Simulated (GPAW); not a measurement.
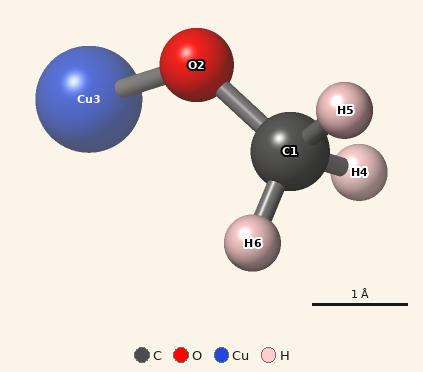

*The structure as given in the input (ball-and-stick view, seen at a tilt; atoms are numbered from 1 in the order of the input). Sticks mark near contacts.*

Bond lengths as drawn: Cu–O 1.79 Å, C–H 1.10 Å and C–O 1.39 Å.

Run report: CH₃CuO, property calculation

System: CH₃CuO.
Method: RPBE/dzp, RKS, scalar-relativistic datasets (GPAW 26.7.0).

The geometry comes from this level: PBE0-D4/def2-TZVP.

**Input file (calc.py)**
```python
import numpy as np
from ase import Atoms
from ase.units import Debye
from gpaw import GPAW

mol = Atoms(['C', 'O', 'Cu', 'H', 'H', 'H'],
    positions=[[  0.449400,  -0.190500,   0.012000],
               [ -0.425200,   0.803000,  -0.416700],
               [ -2.169800,   0.732600,  -0.018300],
               [  0.212700,  -1.190800,  -0.383600],
               [  1.458600,   0.061500,  -0.347500],
               [  0.516500,  -0.279900,   1.107800]])
mol.center(vacuum=4.5)

dft = GPAW(mode='lcao',
           basis='dzp',
           h=0.2,
           xc='RPBE',
           occupations={'name': 'fermi-dirac', 'width': 0.02},
           maxiter=100,
           txt='-')
mol.calc = dft

energy = mol.get_potential_energy()
print(f'Energy                  {energy:.5f} eV')
forces = mol.get_forces()
print('Forces (eV/Ang)')
for symbol, f in zip(mol.symbols, forces):
    print(f'{symbol:2} {f[0]:9.4f} {f[1]:9.4f} {f[2]:9.4f}')
dipole = mol.get_dipole_moment() / Debye
print(f'Dipole                  {np.linalg.norm(dipole):.3f} D')
homo, lumo = dft.get_homo_lumo()
print(f'HOMO: {homo:.3f} eV')
print(f'LUMO: {lumo:.3f} eV')
print(f'Gap                     {lumo - homo:.3f} eV')
```

Command:
```bash
python calc.py
```

**Log**
```
__  _  _
 | _ |_)|_||  |
 |__||  | ||/\| - 26.7.0

units:  Angstrom and eV
cores:  1
OpenMP: False

Versions:
  Python: 3.12.14
  ASE:    3.29.0
  Numpy:  2.5.5
  Scipy:  1.18.1
  Libxc:  7.0.0

Input parameters:
  mode=LCAO(),
  basis={'default': 'dzp'},
  h=0.2,
  maxiter=100,
  occupations=Occupations(name='fermi-dirac', width=0.02),
  xc=XC(name='RPBE')
        .------------------------------.
       /|                              |
      / |                              |
     /  |                              |
    /   |                              |
   /    |                              |
  /     |                              |
 *      |                              |
 |      |                              |
 |      |             H                |
 |      |       Cu  O C                |
 |      |                H             |
 |      |            H                 |
 |      .------------------------------.
 |     /                              /
 |    /                              /
 |   /                              /
 |  /                              /
 | /                              /
 |/                              /
 *------------------------------*

Atoms  # Å, Bohr magnetons
|   | symbol |        x |        y |        z |    initial magnetic moments |
|---|--------|----------|----------|----------|-----------------------------|
| 0 |      C | 7.119200 | 5.500300 | 4.928700 | ( 0.0000,  0.0000,  0.0000) |
| 1 |      O | 6.244600 | 6.493800 | 4.500000 | ( 0.0000,  0.0000,  0.0000) |
| 2 |     Cu | 4.500000 | 6.423400 | 4.898400 | ( 0.0000,  0.0000,  0.0000) |
| 3 |      H | 6.882500 | 4.500000 | 4.533100 | ( 0.0000,  0.0000,  0.0000) |
| 4 |      H | 8.128400 | 5.752300 | 4.569200 | ( 0.0000,  0.0000,  0.0000) |
| 5 |      H | 7.186300 | 5.410900 | 6.024500 | ( 0.0000,  0.0000,  0.0000) |

Unit cell  # Å
| periodic |         x |         y |         z |   lengths |    angles |
|----------|-----------|-----------|-----------|-----------|-----------|
|       no | 12.628400 |  0.000000 |  0.000000 | 12.628400 | 90.000000 |
|       no |  0.000000 | 10.993800 |  0.000000 | 10.993800 | 90.000000 |
|       no |  0.000000 |  0.000000 | 10.524500 | 10.524500 | 90.000000 |

Number of symmetries: 1
Symmetry operations  # r_c * U_cc + t_c -> r_c
|   | kind |            matrix            |
|---|------|------------------------------|
| 0 |  E   |  1, 0, 0,  0, 1, 0,  0, 0, 1 |

BZ-sampling:
  Number of BZ points: 1
  Number of IBZ points: 1

  Monkhorst-Pack size: [1, 1, 1]
  Monkhorst-Pack shift: [0, 0, 0]

K-points  # in reciprocal-cell coordinates
|   |                                coordinates |     weight |
|---|--------------------------------------------|------------|
| 0 | (  0.00000000,   0.00000000,   0.00000000) | 1.00000000 |

basis functions: 56
Spin-components: 1 (collinear spins)
Bands:           19
Projectors:      25
Spin-degeneracy: 2
Datatype:        <class 'float'>

  Storage: CPU
  Wave functions: 8_512 bytes (8_512 per core)

Parallelization:
  kpt:    1
  domain: 1
  band:   1

Density:
  Valence electrons: 24.0
  Components: 1
  Grid points: [64 56 52]
  Charge: 0.0  # |e|

Potential:
  Grid points: [64 56 52]

species:
  C:
    name:    Carbon
    Z:       6.0
    valence: 4
    core:    2
    charge:  0.0  # [|e|]
    file:    C.RPBE.gz
    compensation charges:
      type: gauss
      rc: 0.20  # [Å]
      lmax: 2
    cutoffs:
      filter: 1.14  # [Å]
      core: 1.14  # [Å]
    projectors
    | kind |    occ | energy [eV] | rcut [Å] |
    |------|--------|-------------|----------|
    |   2s |  2.000 |     -13.815 |    0.635 |
    |   2p |  2.000 |      -5.254 |    0.635 |
    |    s |        |      13.396 |    0.635 |
    |    p |        |      21.957 |    0.635 |
    |    d |        |       0.000 |    0.635 |

    LCAO basis set for C:
      Name: dzp
      File: C.dzp.basis.gz
      Number of radial functions: 5
      Number of spherical harmonics: 13
        l=0, rc=5.5469 Bohr: 2s-sz confined orbital
        l=1, rc=6.6719 Bohr: 2p-sz confined orbital
        l=0, rc=3.0312 Bohr: 2s-dz split-valence wave
        l=1, rc=3.7500 Bohr: 2p-dz split-valence wave
        l=2, rc=6.6719 Bohr: d-type Gaussian polarization
      Number of RI-basis functions 0

  O:
    name:    Oxygen
    Z:       8.0
    valence: 6
    core:    2
    charge:  0.0  # [|e|]
    file:    O.RPBE.gz
    compensation charges:
      type: gauss
      rc: 0.21  # [Å]
      lmax: 2
    cutoffs:
      filter: 1.17  # [Å]
      core: 0.83  # [Å]
    projectors
    | kind |    occ | energy [eV] | rcut [Å] |
    |------|--------|-------------|----------|
    |   2s |  2.000 |     -24.041 |    0.688 |
    |   2p |  4.000 |      -8.984 |    0.598 |
    |    s |        |       3.170 |    0.688 |
    |    p |        |      18.228 |    0.598 |
    |    d |        |       0.000 |    0.619 |

    LCAO basis set for O:
      Name: dzp
      File: O.dzp.basis.gz
      Number of radial functions: 5
      Number of spherical harmonics: 13
        l=0, rc=4.3438 Bohr: 2s-sz confined orbital
        l=1, rc=5.3906 Bohr: 2p-sz confined orbital
        l=0, rc=2.2969 Bohr: 2s-dz split-valence wave
        l=1, rc=2.8906 Bohr: 2p-dz split-valence wave
        l=2, rc=5.3906 Bohr: d-type Gaussian polarization
      Number of RI-basis functions 0

  Cu:
    name:    Copper
    Z:       29.0
    valence: 11
    core:    18
    charge:  0.0  # [|e|]
    file:    Cu.RPBE.gz
    compensation charges:
      type: gauss
      rc: 0.33  # [Å]
      lmax: 2
    cutoffs:
      filter: 2.06  # [Å]
      core: 2.43  # [Å]
    projectors
    | kind |    occ | energy [eV] | rcut [Å] |
    |------|--------|-------------|----------|
    |   4s |  1.000 |      -4.495 |    1.164 |
    |   4p |  0.000 |      -0.718 |    1.164 |
    |   3d | 10.000 |      -4.953 |    1.058 |
    |    s |        |      22.716 |    1.164 |
    |    p |        |      26.494 |    1.164 |
    |    d |        |      22.259 |    1.058 |

    LCAO basis set for Cu:
      Name: dzp
      File: Cu.dzp.basis.gz
      Number of radial functions: 5
      Number of spherical harmonics: 15
        l=0, rc=8.9688 Bohr: 4s-sz confined orbital
        l=2, rc=5.1719 Bohr: 3d-sz confined orbital
        l=0, rc=5.3281 Bohr: 4s-dz split-valence wave
        l=2, rc=3.1406 Bohr: 3d-dz split-valence wave
        l=1, rc=8.9688 Bohr: p-type Gaussian polarization
      Number of RI-basis functions 0

  H:
    name:    Hydrogen
    Z:       1.0
    valence: 1
    core:    0
    charge:  0.0  # [|e|]
    file:    H.RPBE.gz
    compensation charges:
      type: gauss
      rc: 0.15  # [Å]
      lmax: 2
    cutoffs:
      filter: 0.85  # [Å]
      core: 0.53  # [Å]
    projectors
    | kind |    occ | energy [eV] | rcut [Å] |
    |------|--------|-------------|----------|
    |   1s |  1.000 |      -6.572 |    0.476 |
    |    s |        |      20.639 |    0.476 |
    |    p |        |       0.000 |    0.476 |

    LCAO basis set for H:
      Name: dzp
      File: H.dzp.basis.gz
      Number of radial functions: 3
      Number of spherical harmonics: 5
        l=0, rc=6.4219 Bohr: 1s-sz confined orbital
        l=0, rc=3.6094 Bohr: 1s-dz split-valence wave
        l=1, rc=6.4219 Bohr: p-type Gaussian polarization
      Number of RI-basis functions 0

Reference energy: -48137.466345  # eV

eigensolver:
  <gpaw.new.lcao.eigensolver.LCAOEigensolver object at 0x7f2f7b159250>
density mixing:
  MSR1-Mixer
  Pratt-step length: 0.05
  Maximum mixing coefficient: 0.75
  Old densities: 10
  SVD Regularization: 0.005
  Good broyden scale: 1.0
  Trust region scale: 1.0
  Backstep threshold: 4.0
  History deletion threshold: 6.0
  Fourier metric: weight=20.0, sigma=0.015

occupation numbers:
  Fermi-Dirac:
    width: 0.0200  # eV

FastPoissonSolver using
    Stencil: 6*3+1=19 point O(h^6) finite-difference Laplacian
    FFT axes: []
    FST axes: [np.int64(2), np.int64(1), np.int64(0)]

xc functional:
  name: RPBE with 2 nearest neighbor stencil
interpolation: tri-quintic # 5. degree polynomial

        .------------------------------.
       /|                              |
      / |                              |
     /  |                              |
    /   |                              |
   /    |                              |
  /     |                              |
 *      |                              |
 |      |                              |
 |      |             H                |
 |      |       Cu  O C                |
 |      |                H             |
 |      |            H                 |
 |      .------------------------------.
 |     /                              /
 |    /                              /
 |   /                              /
 |  /                              /
 | /                              /
 |/                              /
 *------------------------------*

Atoms  # Å, Bohr magnetons
|   | symbol |        x |        y |        z |    initial magnetic moments |
|---|--------|----------|----------|----------|-----------------------------|
| 0 |      C | 7.119200 | 5.500300 | 4.928700 | ( 0.0000,  0.0000,  0.0000) |
| 1 |      O | 6.244600 | 6.493800 | 4.500000 | ( 0.0000,  0.0000,  0.0000) |
| 2 |     Cu | 4.500000 | 6.423400 | 4.898400 | ( 0.0000,  0.0000,  0.0000) |
| 3 |      H | 6.882500 | 4.500000 | 4.533100 | ( 0.0000,  0.0000,  0.0000) |
| 4 |      H | 8.128400 | 5.752300 | 4.569200 | ( 0.0000,  0.0000,  0.0000) |
| 5 |      H | 7.186300 | 5.410900 | 6.024500 | ( 0.0000,  0.0000,  0.0000) |

Unit cell  # Å
| periodic |         x |         y |         z |   lengths |    angles |
|----------|-----------|-----------|-----------|-----------|-----------|
|       no | 12.628400 |  0.000000 |  0.000000 | 12.628400 | 90.000000 |
|       no |  0.000000 | 10.993800 |  0.000000 | 10.993800 | 90.000000 |
|       no |  0.000000 |  0.000000 | 10.524500 | 10.524500 | 90.000000 |

Number of symmetries: 1
Symmetry operations  # r_c * U_cc + t_c -> r_c
|   | kind |            matrix            |
|---|------|------------------------------|
| 0 |  E   |  1, 0, 0,  0, 1, 0,  0, 0, 1 |

BZ-sampling:
  Number of BZ points: 1
  Number of IBZ points: 1

  Monkhorst-Pack size: [1, 1, 1]
  Monkhorst-Pack shift: [0, 0, 0]

K-points  # in reciprocal-cell coordinates
|   |                                coordinates |     weight |
|---|--------------------------------------------|------------|
| 0 | (  0.00000000,   0.00000000,   0.00000000) | 1.00000000 |

basis functions: 56
Spin-components: 1 (collinear spins)
Bands:           19
Projectors:      25
Spin-degeneracy: 2
Datatype:        <class 'float'>

  Storage: CPU
  Wave functions: 8_512 bytes (8_512 per core)

Parallelization:
  kpt:    1
  domain: 1
  band:   1

Density:
  Valence electrons: 24.0
  Components: 1
  Grid points: [64 56 52]
  Charge: 0.0  # |e|

Potential:
  Grid points: [64 56 52]

species:
  C:
    name:    Carbon
    Z:       6.0
    valence: 4
    core:    2
    charge:  0.0  # [|e|]
    file:    C.RPBE.gz
    compensation charges:
      type: gauss
      rc: 0.20  # [Å]
      lmax: 2
    cutoffs:
      filter: 1.14  # [Å]
      core: 1.14  # [Å]
    projectors
    | kind |    occ | energy [eV] | rcut [Å] |
    |------|--------|-------------|----------|
    |   2s |  2.000 |     -13.815 |    0.635 |
    |   2p |  2.000 |      -5.254 |    0.635 |
    |    s |        |      13.396 |    0.635 |
    |    p |        |      21.957 |    0.635 |
    |    d |        |       0.000 |    0.635 |

    LCAO basis set for C:
      Name: dzp
      File: C.dzp.basis.gz
      Number of radial functions: 5
      Number of spherical harmonics: 13
        l=0, rc=5.5469 Bohr: 2s-sz confined orbital
        l=1, rc=6.6719 Bohr: 2p-sz confined orbital
        l=0, rc=3.0312 Bohr: 2s-dz split-valence wave
        l=1, rc=3.7500 Bohr: 2p-dz split-valence wave
        l=2, rc=6.6719 Bohr: d-type Gaussian polarization
      Number of RI-basis functions 0

  O:
    name:    Oxygen
    Z:       8.0
    valence: 6
    core:    2
    charge:  0.0  # [|e|]
    file:    O.RPBE.gz
    compensation charges:
      type: gauss
      rc: 0.21  # [Å]
      lmax: 2
    cutoffs:
      filter: 1.17  # [Å]
      core: 0.83  # [Å]
    projectors
    | kind |    occ | energy [eV] | rcut [Å] |
    |------|--------|-------------|----------|
    |   2s |  2.000 |     -24.041 |    0.688 |
    |   2p |  4.000 |      -8.984 |    0.598 |
    |    s |        |       3.170 |    0.688 |
    |    p |        |      18.228 |    0.598 |
    |    d |        |       0.000 |    0.619 |

    LCAO basis set for O:
      Name: dzp
      File: O.dzp.basis.gz
      Number of radial functions: 5
      Number of spherical harmonics: 13
        l=0, rc=4.3438 Bohr: 2s-sz confined orbital
        l=1, rc=5.3906 Bohr: 2p-sz confined orbital
        l=0, rc=2.2969 Bohr: 2s-dz split-valence wave
        l=1, rc=2.8906 Bohr: 2p-dz split-valence wave
        l=2, rc=5.3906 Bohr: d-type Gaussian polarization
      Number of RI-basis functions 0

  Cu:
    name:    Copper
    Z:       29.0
    valence: 11
    core:    18
    charge:  0.0  # [|e|]
    file:    Cu.RPBE.gz
    compensation charges:
      type: gauss
      rc: 0.33  # [Å]
      lmax: 2
    cutoffs:
      filter: 2.06  # [Å]
      core: 2.43  # [Å]
    projectors
    | kind |    occ | energy [eV] | rcut [Å] |
    |------|--------|-------------|----------|
    |   4s |  1.000 |      -4.495 |    1.164 |
    |   4p |  0.000 |      -0.718 |    1.164 |
    |   3d | 10.000 |      -4.953 |    1.058 |
    |    s |        |      22.716 |    1.164 |
    |    p |        |      26.494 |    1.164 |
    |    d |        |      22.259 |    1.058 |

    LCAO basis set for Cu:
      Name: dzp
      File: Cu.dzp.basis.gz
      Number of radial functions: 5
      Number of spherical harmonics: 15
        l=0, rc=8.9688 Bohr: 4s-sz confined orbital
        l=2, rc=5.1719 Bohr: 3d-sz confined orbital
        l=0, rc=5.3281 Bohr: 4s-dz split-valence wave
        l=2, rc=3.1406 Bohr: 3d-dz split-valence wave
        l=1, rc=8.9688 Bohr: p-type Gaussian polarization
      Number of RI-basis functions 0

  H:
    name:    Hydrogen
    Z:       1.0
    valence: 1
    core:    0
    charge:  0.0  # [|e|]
    file:    H.RPBE.gz
    compensation charges:
      type: gauss
      rc: 0.15  # [Å]
      lmax: 2
    cutoffs:
      filter: 0.85  # [Å]
      core: 0.53  # [Å]
    projectors
    | kind |    occ | energy [eV] | rcut [Å] |
    |------|--------|-------------|----------|
    |   1s |  1.000 |      -6.572 |    0.476 |
    |    s |        |      20.639 |    0.476 |
    |    p |        |       0.000 |    0.476 |

    LCAO basis set for H:
      Name: dzp
      File: H.dzp.basis.gz
      Number of radial functions: 3
      Number of spherical harmonics: 5
        l=0, rc=6.4219 Bohr: 1s-sz confined orbital
        l=0, rc=3.6094 Bohr: 1s-dz split-valence wave
        l=1, rc=6.4219 Bohr: p-type Gaussian polarization
      Number of RI-basis functions 0

Reference energy: -48137.466345  # eV

eigensolver:
  <gpaw.new.lcao.eigensolver.LCAOEigensolver object at 0x7f2f74acd1f0>
density mixing:
  MSR1-Mixer
  Pratt-step length: 0.05
  Maximum mixing coefficient: 0.75
  Old densities: 10
  SVD Regularization: 0.005
  Good broyden scale: 1.0
  Trust region scale: 1.0
  Backstep threshold: 4.0
  History deletion threshold: 6.0
  Fourier metric: weight=20.0, sigma=0.015

occupation numbers:
  Fermi-Dirac:
    width: 0.0200  # eV

FastPoissonSolver using
    Stencil: 6*3+1=19 point O(h^6) finite-difference Laplacian
    FFT axes: []
    FST axes: [np.int64(2), np.int64(1), np.int64(0)]

xc functional:
  name: RPBE with 2 nearest neighbor stencil
interpolation: tri-quintic # 5. degree polynomial

Initialization done in: 7.660 s

convergence criteria:
- Maximum [total energy] change in last 3 cyles: 0.0005 eV / valence electron
- Maximum integral of absolute [dens]ity change: 0.0001 electrons / valence electron
- Maximum integral of absolute [eigenst]ate change: 4e-08 eV^2 / valence electron
maximum number of iterations: 100

SCF iterations
|iter     |     time |      energy | eigst |  dens |
|---------|----------|-------------|-------|-------|
|iter:   1| 00:00:08 |  -26.667336 |      c|       |
|iter:   2| 00:00:09 |  -26.040462 |      c| -0.87 |
|iter:   3| 00:00:09 |  -24.771918 |      c| -0.94 |
|iter:   4| 00:00:10 |  -24.503531 |      c| -1.14 |
|iter:   5| 00:00:11 |  -24.457964 |      c| -1.38 |
|iter:   6| 00:00:13 |  -24.420642 |      c| -1.74 |
|iter:   7| 00:00:14 |  -24.416706 |      c| -2.24 |
|iter:   8| 00:00:15 |  -24.416698c|      c| -2.89 |
|iter:   9| 00:00:16 |  -24.416693c|      c| -3.46 |
|iter:  10| 00:00:17 |  -24.416692c|      c| -4.01c|

Converged in 10 steps
SCF loop duration: 9.322 s (0.932 s/step)
Energy contributions relative to reference atoms: (reference = -48137.466345)

Energy contributions:
  Kinetic:          22.809162
  Coulomb:         -23.678530
  Zero:              0.483060
  External:          0.000000
  Xc:              -24.030385
  Entropy:          -0.000000
  Spinorbit:         0.000000
  ----------------------------
  Free energy:     -24.416692
  Extrapolated:    -24.416692

dipole moment: (-0.584684, -0.104894, 0.183605)  # |e|*Ang

Fermi level: -3.369
Eigenvalues  # (at kpt = [0.000, 0.000, 0.000])
| band index |      eig [eV] | occ [0-2] |
|------------|---------------|-----------|
|          0 |       -23.429 |     2.000 |
|        ... |               |           |
|          4 |        -9.483 |     2.000 |
|          5 |        -6.465 |     2.000 |
|          6 |        -6.056 |     2.000 |
|          7 |        -5.316 |     2.000 |
|          8 |        -5.227 |     2.000 |
|          9 |        -5.216 |     2.000 |
|         10 |        -4.743 |     2.000 |
|         11 |        -4.202 |     2.000 |
|         12 |        -2.831 |     0.000 |
|         13 |         2.630 |     0.000 |
|         14 |         4.132 |     0.000 |
|         15 |         4.180 |     0.000 |
|         16 |         4.719 |     0.000 |
|         17 |         6.259 |     0.000 |
|         18 |         6.936 |     0.000 |

Gap: 1.371 eV
Transition (v -> c):
  (s=0, k=0, n=11, [0.00, 0.00, 0.00]) -> (s=0, k=0, n=12, [0.00, 0.00, 0.00])
No difference between direct/indirect transitions
vacuum-level: 0.000  # V
Energy                  -24.41669 eV

Forces  # eV/Ang
|        x |        y |        z |
|----------|----------|----------|
| -0.30553 | -0.31497 |  0.27213 |  # C    0
|  0.21563 |  1.14823 | -0.76235 |  # O    1
| -0.62229 | -0.16890 |  0.22355 |  # Cu   2
| -0.08985 | -0.79822 | -0.27152 |  # H    3
|  0.68315 |  0.26685 | -0.30773 |  # H    4
|  0.14117 | -0.13477 |  0.82196 |  # H    5

Force computation time: 0.238  # s
Forces (eV/Ang)
C    -0.3055   -0.3150    0.2721
O     0.2156    1.1482   -0.7624
Cu   -0.6223   -0.1689    0.2236
H    -0.0899   -0.7982   -0.2715
H     0.6831    0.2669   -0.3077
H     0.1412   -0.1348    0.8220
Dipole                  2.986 D
HOMO: -4.202 eV
LUMO: -2.831 eV
Gap                     1.371 eV
```

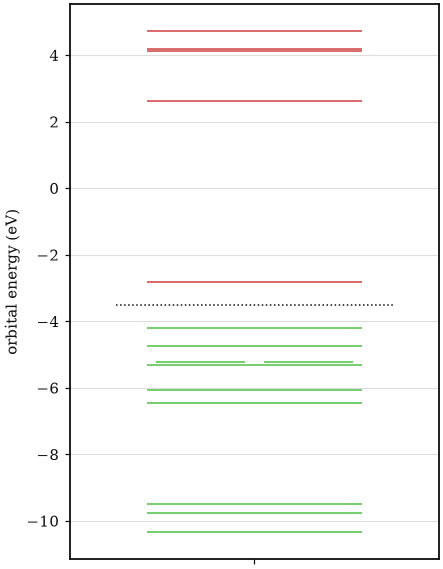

*Orbital energies near the frontier; the dotted line parts filled from empty levels, and levels within 0.02 eV of each other stand side by side.*

Highest filled −4.20 eV, lowest empty −2.83 eV, 1.37 eV apart.

**Summary**

- outcome: converged
- energy relative to the program's reference atoms: −24.4167 eV
- basis functions: 56
- largest force: 1.395 eV/Å
- HOMO: −4.20 eV
- LUMO: −2.83 eV
- dipole moment: 2.99 D
- hardware: 1 thread of Intel Xeon @ 2.70GHz, 189 GiB of memory available, shared host
- wall time: 18 s
- peak memory: 0.49 GiB
